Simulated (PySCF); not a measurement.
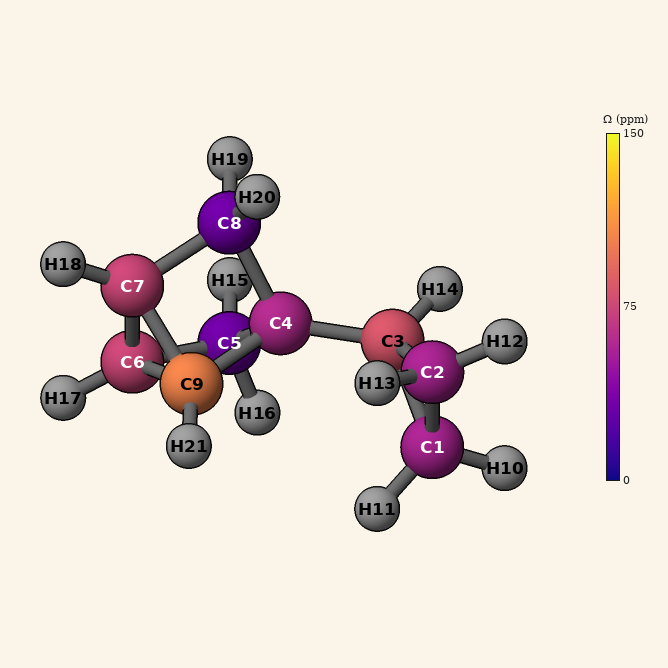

The C atoms are coloured by the span of their shielding tensor. The computed structure is the end point of a GFN2-xTB optimisation. No frequency run is at hand to confirm it as a minimum. Level of theory: GIAO PBE0/pcSseg-1 NMR shielding, non-relativistic, gas phase (PySCF 2.14.0). Principal shieldings σ11 ≤ σ22 ≤ σ33, span Ω = σ33 − σ11, skew κ = 3(σiso − σ22)/Ω.

Question. Which C atom has the most anisotropic shielding?

Answer. C9, with a span of 105 ppm.

Give the shielding tensors of the C atoms.

```tsv
atom	σ11	σ22	σ33	σiso	Ω	κ
C1, C2	158.0	178.1	215.8	184.0	57.8	0.31
C3	134.2	158.6	217.6	170.1	83.4	0.41
C4	98.0	141.5	159.3	132.9	61.3	−0.42
C5, C8	127.3	148.4	160.6	145.5	33.3	−0.27
C6, C7	137.5	160.7	212.7	170.3	75.1	0.38
C9	107.8	148.6	213.2	156.5	105.3	0.23
```

Shieldings and span in ppm.

The PBE0/pcSseg-1 NMR shielding run behind this (21 atoms in its input) took 41 s of wall time on one thread of Arm Neoverse V1, with a peak memory of 1 GiB. The host was shared, so the time is rough.
